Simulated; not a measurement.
# C6H12 (4-methyl-1-pentene): r2SCAN/6-31G(d) (spherical functions)

What is the vertical ionisation energy of C6H12 (4-methyl-1-pentene) at r2SCAN/6-31G* (spherical functions)? 

Program for the calculation: unnamed code.

23 further runs of the same task are left out: 23 set aside as unsound or not needed. Runs told in other sessions of the task aren't counted.

### 1 The structure to begin with

The species is C6H12 (18 atoms), meant as a singlet with charge 0. As SMILES, `C=CCC(C)C`. The shape is that of a PBE0-D4/def2-TZVP optimisation. This is one conformer, not always the lowest.

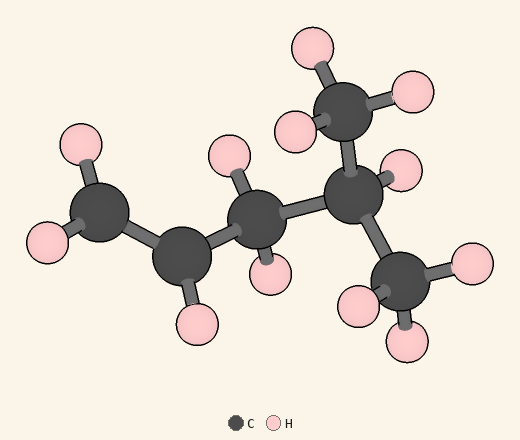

The structure, seen from a chosen angle (carbon dark grey, hydrogen pink).

### 2 A single-point energy at r2SCAN/6-31G(d) (spherical functions)

Contents of in.yaml:

```yaml
crystal:
  periodic: [false, false, false]
  atoms:
    - symbol: C
      position_ang: [-0.598400, 0.083620, 2.505530]
    - symbol: C
      position_ang: [0.304460, -0.007190, 1.538850]
    - symbol: C
      position_ang: [0.262040, -0.993910, 0.419860]
    - symbol: C
      position_ang: [0.104050, -0.372110, -0.976910]
    - symbol: C
      position_ang: [1.264560, 0.546320, -1.333350]
    - symbol: C
      position_ang: [-1.228550, 0.346760, -1.120500]
    - symbol: H
      position_ang: [-1.455280, -0.582660, 2.542650]
    - symbol: H
      position_ang: [-0.514230, 0.820320, 3.296260]
    - symbol: H
      position_ang: [1.147120, 0.681370, 1.548820]
    - symbol: H
      position_ang: [1.189020, -1.581000, 0.429080]
    - symbol: H
      position_ang: [-0.559950, -1.696410, 0.592100]
    - symbol: H
      position_ang: [0.114000, -1.209600, -1.685410]
    - symbol: H
      position_ang: [1.275490, 1.437960, -0.700570]
    - symbol: H
      position_ang: [2.226990, 0.040120, -1.217930]
    - symbol: H
      position_ang: [1.186800, 0.884930, -2.369440]
    - symbol: H
      position_ang: [-1.295770, 1.188000, -0.425420]
    - symbol: H
      position_ang: [-2.066780, -0.322850, -0.909900]
    - symbol: H
      position_ang: [-1.355550, 0.736340, -2.133740]
basis:
  gaussian:
    orbitals: 6-31G_st_-spherical.json
total_charge: 0
hamiltonian:
  xc: {name: r2SCAN}
accuracy: high
output: {orbitals: {seedname: orbitals}}
```

The basis set 6-31G* is read from a file made from the Basis Set Exchange's data (not shown).

On the command line:

```sh
dft run in.yaml --threads 1 --pin off --max-ram 3480MiB --events-out events.jsonl --progress --plain --runs-dir runs
```

Output:

```text
Warning: RAYON_NUM_THREADS=1 ignored (pool sized by the plan → 1); use --threads N
Functional definition: r2SCAN
  name "r2SCAN"
  parameter k0 = 0.174
  parameter k1 = 0.065
  parameter a1 = 4.9479
  exchange = r2scan_x(k0 = k0, k1 = k1, a1 = a1)
  correlation = r2scan_c
2832 factors; integrals over basis functions are off by at most 3.2e-9 eV
mean field evaluation 1: about -6401.7663 eV, gradient 6.6e1 eV
mean field evaluation 2: about -6395.5301 eV, gradient 8.2e1 eV
mean field evaluation 4: about -6412.9780 eV, gradient 5.7e0 eV
mean field evaluation 8: about -6413.0566 eV, gradient 1.0e-1 eV
mean field evaluation 16: about -6413.0566 eV, gradient 4.7e-6 eV
mean field -6413.05664100 eV, -235.6754846309 hartree, gradient 9.7e-8 eV, S^2 0.000000; 0 other end points of the search recorded, 0 dependent functions left out
reference -6413.05664165 eV, -235.6754846546 hartree; 24, 24 occupied and 84, 84 virtual orbitals, 2832 factors
Total energy: -6413.05664165 eV, -235.6754846546 hartree
```

Run time: 23 s. Hardware: 1 thread of Arm Neoverse V2, shared host; peak memory 0.46 GiB.

### 3 The doublet cation at the same level

Contents of input.yaml:

```yaml
crystal:
  periodic: [false, false, false]
  atoms:
    - {symbol: C, position_ang: [-0.598400, 0.083620, 2.505530]}
    - {symbol: C, position_ang: [0.304460, -0.007190, 1.538850]}
    - {symbol: C, position_ang: [0.262040, -0.993910, 0.419860]}
    - {symbol: C, position_ang: [0.104050, -0.372110, -0.976910]}
    - {symbol: C, position_ang: [1.264560, 0.546320, -1.333350]}
    - {symbol: C, position_ang: [-1.228550, 0.346760, -1.120500]}
    - {symbol: H, position_ang: [-1.455280, -0.582660, 2.542650]}
    - {symbol: H, position_ang: [-0.514230, 0.820320, 3.296260]}
    - {symbol: H, position_ang: [1.147120, 0.681370, 1.548820]}
    - {symbol: H, position_ang: [1.189020, -1.581000, 0.429080]}
    - {symbol: H, position_ang: [-0.559950, -1.696410, 0.592100]}
    - {symbol: H, position_ang: [0.114000, -1.209600, -1.685410]}
    - {symbol: H, position_ang: [1.275490, 1.437960, -0.700570]}
    - {symbol: H, position_ang: [2.226990, 0.040120, -1.217930]}
    - {symbol: H, position_ang: [1.186800, 0.884930, -2.369440]}
    - {symbol: H, position_ang: [-1.295770, 1.188000, -0.425420]}
    - {symbol: H, position_ang: [-2.066780, -0.322850, -0.909900]}
    - {symbol: H, position_ang: [-1.355550, 0.736340, -2.133740]}
basis:
  gaussian: {orbitals: 6-31G_st_-spherical.json}
total_charge: 1
magnetization: {spin_polarized: true, initial_magnetization: 1}
hamiltonian: {xc: r2scan}
accuracy: high
output: {orbitals: {seedname: orbitals}}
```

The basis set 6-31G* is read from a file made from the Basis Set Exchange's data (not shown).

On the command line:

```sh
dft run input.yaml --threads 1 --pin off --max-ram 3480MiB --events-out events.jsonl --progress --plain --runs-dir runs
```

Output:

```text
Warning: RAYON_NUM_THREADS=1 ignored (pool sized by the plan → 1); use --threads N
[... 7 set-up lines as earlier in the session ...]
2832 factors; integrals over basis functions are off by at most 3.2e-9 eV
mean field evaluation 1: about -6387.9017 eV, gradient 5.6e1 eV
mean field evaluation 2: about -6353.6600 eV, gradient 9.2e1 eV
mean field evaluation 4: about -6403.8304 eV, gradient 4.2e0 eV
mean field evaluation 8: about -6403.9307 eV, gradient 3.0e-1 eV
mean field evaluation 16: about -6403.9318 eV, gradient 3.9e-4 eV
mean field evaluation 32: about -6401.2272 eV, gradient 1.2e1 eV
mean field -6403.93175949 eV, -235.3401514205 hartree, gradient 7.8e-8 eV, S^2 0.753810; 6 other end points of the search recorded, 0 dependent functions left out
reference -6403.93176089 eV, -235.3401514717 hartree; 24, 23 occupied and 84, 85 virtual orbitals, 2832 factors
Total energy: -6403.93176089 eV, -235.3401514717 hartree
```

Run time: 50 s. Hardware: 1 thread of Arm Neoverse V2, shared host; peak memory 0.71 GiB.

### 4 What came out

Level: r2SCAN/6-31G* (spherical functions).

| quantity | value |
| --- | --- |
| singlet C6H12: total energy | -235.67548 Eh |
| singlet C6H12: HOMO energy | -6.14 eV |
| singlet C6H12: LUMO energy | -0.01 eV |
| singlet C6H12: HOMO–LUMO gap | 6.13 eV |
| doublet cation: total energy | -235.34015 Eh |
| doublet cation: HOMO energy (highest over α and β) | -12.69 eV |
| doublet cation: LUMO energy (lowest over α and β) | -11.95 eV |
| doublet cation: ⟨S²⟩ | 0.754 |
| vertical ionisation energy (to the doublet cation) | 9.125 eV |

What this shows: Removing an electron at fixed nuclei costs 9.12 eV (210 kcal/mol). −ε(HOMO) before ionisation, 6.14 eV, is 2.99 eV below this ionisation energy.
